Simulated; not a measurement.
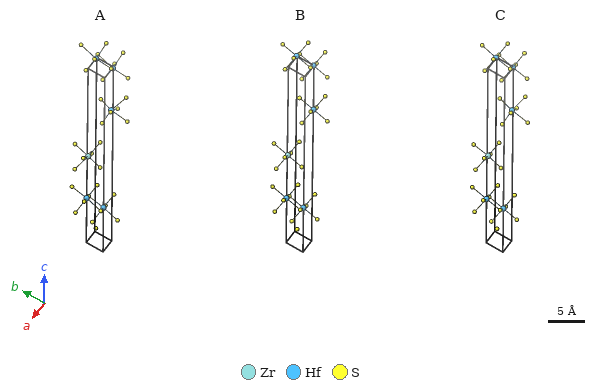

3 geometries from one relaxation of a crystal of Hf3ZrS8 (a generated structure, set up in P1) (coarse preliminary run), in shuffled order. A ball-and-stick model of the cell of the calculation, seen from a free direction.

Theory: DFT PBE, scalar-relativistic, plane waves, PAW. Settings: plane-wave cutoff 420 eV; k-point mesh 6 × 6 × 1; occupations gaussian; smearing width 0.1 eV; no spin polarisation; cell and atoms relaxed; force threshold 0.025 eV/Å; at most 60 steps.

> Put them in the order of the run, from the start to the converged end.

A, C, B. They are steps 0, 1, 4, at +246 meV per atom, +30.6 meV per atom relative to the last. The energy falls by 246 meV per atom in 3 accepted moves (4 points after the start). The largest force component goes from 5.5 to 0.0058 eV/Å. Pressure: 7.98 GPa at the start and 0.01 GPa at the end. The SCF was repeated once at an unchanged geometry on a basis and grid sized afresh for the cell, which shifted the energy by 0.2 meV per atom at most. The largest move relative to the cell is that of a Hf atom, 0.31 Å along [−1 −3 0]. By element the largest moves are Hf 0.31 Å, S 0.27 Å, Zr 0.14 Å. Cell: a 3.551 → 3.663 Å (+3.2 %), b 3.582 → 3.663 Å (+2.2 %), c 27.378 → 27.681 Å (+1.1 %), α 87.9° → 88.7°, β 91.6° → 90.9°, γ 118.8° → 120.0°. Volume +5.5 %. Among the contacts that change: Hf–S 2.145 → 2.559 Å, Hf–S 2.194 → 2.559 Å, Hf–S 2.217 → 2.559 Å, Hf–S 2.899 → 2.559 Å. Among the angles between lasting bonds that change: S–Hf–S 160.4° → 180.0°, S–Hf–S 163.1° → 180.0°, S–Hf–S 165.6° → 180.0°. The space group stays P1 (No. 1). The run took 9.3 min on 1 thread of Intel(R) Xeon(R) Processor @ 2.50GHz (Skylake/Cascade Lake), with other jobs on the host, peak memory 0.77 GiB.

Limits of the set-up: without a dispersion correction the spacing of layers or molecules that only dispersion holds together is unreliable.
